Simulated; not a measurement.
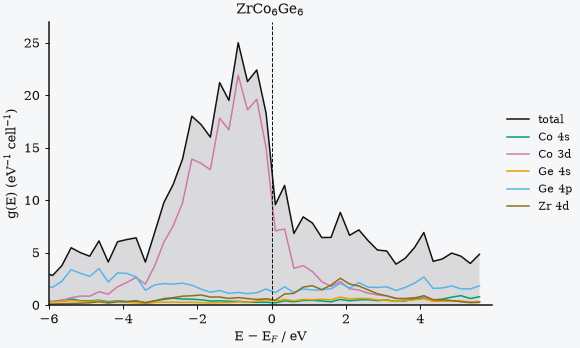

Density of states. Energies are counted from the Fermi level. The partial curves are projected on Löwdin-orthogonalised atomic shells.

Input of the run:

```
crystal:
  lattice:
    - [5.169736, 0.78783, 0.445839]
    - [-0.243533, 5.930786, -0.571053]
    - [0.536017, 0.487372, 5.950972]
  atoms:
    - { symbol: Ge, position: [0.510926, 0.915925, 0.19315] }
    - { symbol: Ge, position: [0.686584, 0.716683, 0.848111] }
    - { symbol: Ge, position: [0.608178, 0.281008, 0.278042] }
    - { symbol: Ge, position: [0.274331, 0.033489, 0.912983] }
    - { symbol: Zr, position: [0.10157, 0.992625, 0.520717] }
    - { symbol: Co, position: [0.012541, 0.371007, 0.061985] }
    - { symbol: Co, position: [0.764535, 0.107374, 0.90953] }
    - { symbol: Co, position: [0.484867, 0.641095, 0.483965] }
    - { symbol: Co, position: [0.942864, 0.761944, 0.187284] }
    - { symbol: Co, position: [0.002915, 0.443081, 0.629722] }
    - { symbol: Co, position: [0.589775, 0.015123, 0.57121] }
    - { symbol: Ge, position: [0.368984, 0.568412, 0.120578] }
    - { symbol: Ge, position: [0.462738, 0.368858, 0.770791] }
kpoints:
  mp_grid: { grid: [4, 3, 3], shift: [0.0, 0.5, 0.0] }
magnetization:
  spin_polarized: false
scf:
  occupations: { method: cold, width: 0.0504 }
  lower_state_search: "off"
  max_iter: 200
hamiltonian:
  pseudopotentials: { kind: paw }
  xc: { exchange: { b88: 0.83, pbe: 0.17 }, correlation: pbe }
basis:
  ecutwfc: 420
  fft_grid_basis: typed
output:
  forces: true
  stress: true
  eigenvalues: true
  bader: true
  populations: true
  elf: true
  write_potential: true
  volumetric_format: npy
  dos:
    e_range: [-12, 8]
    de: 0.05
    projected: { site_lists: { Co: [Co], Ge: [Ge], Zr: [Zr] } }
  write_density: true
checkpoint:
  read: saved_state
```

Command:
```bash
dft run input.yaml --threads 1 --pin off --max-ram 2560MiB --backend cpu --events-out ev --progress --plain --runs-dir out
```

What is the density of states at the Fermi level?

It is a metal. The density of states at the Fermi level isn't well fixed here: it changes fast, and within 0.3 eV it runs from 9.6 to 21 per eV and cell.

Where is the centre of the Co 3d band?

Over the range shown, the centre of the Co 3d weight lies 1.0 eV below the Fermi level, and about 80 % of the shell is filled.

Where is the tallest peak in the window, and which states make it?

The tallest peak in the window is at −0.9 eV; by projected weight it is Co 3d (90 %).

What carries the states at the Fermi level?

By projected weight, the states within 0.3 eV of the Fermi level are Co 3d (80 %).

The run has no spin polarisation, so a magnetic state may lie lower. The atoms aren't at rest in this cell (largest force 5.0 eV/Å), so the relaxed material can differ.

Run time: the run behind this (13 atoms in its input) took 2.5 min of wall time on one thread of Intel Xeon 6975P-C (Granite Rapids). The host was shared, and the program was a development build.
